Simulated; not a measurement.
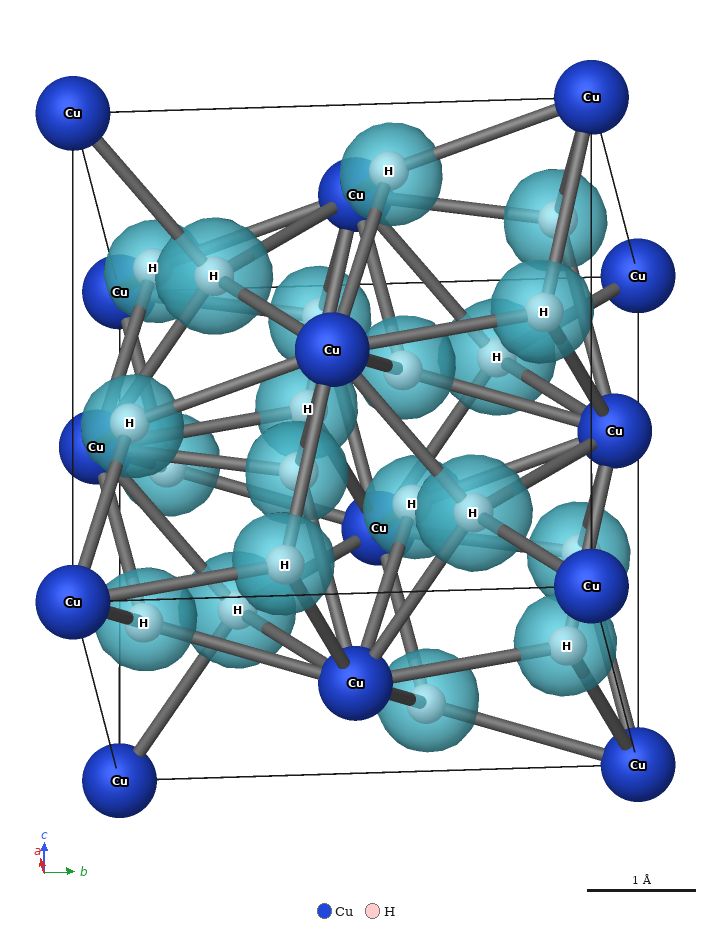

The picture shows: CuH$_{5}$. Isosurface of the electron localisation function at 0.75 (cyan), seen at an oblique angle. Core shells and regions of very low density are left out. Sticks mark near contacts.

Space group F-43m; a structure generated by program, which may or may not match a known phase; computed without spin polarisation.

All numbers below come from DFT PBE, scalar-relativistic, plane waves, PAW.

Describe the localisation domains.

The surface consists of 20 regions around hydrogen nuclei, counted in one cell of 24 atoms. Regions shared between cells count once.

Values along some short contacts:
Cu–H (2.06 Å): the ELF climbs to about 1 towards the hydrogen. Cu–H (2.10 Å): the ELF climbs to about 1 towards the hydrogen.

Cost: the PBE cell relaxation behind this (6 atoms in its input) took 29 s on one thread of Arm Neoverse V1, with a peak memory of 0.36 GiB. The host was shared with other jobs. The program was a development build.
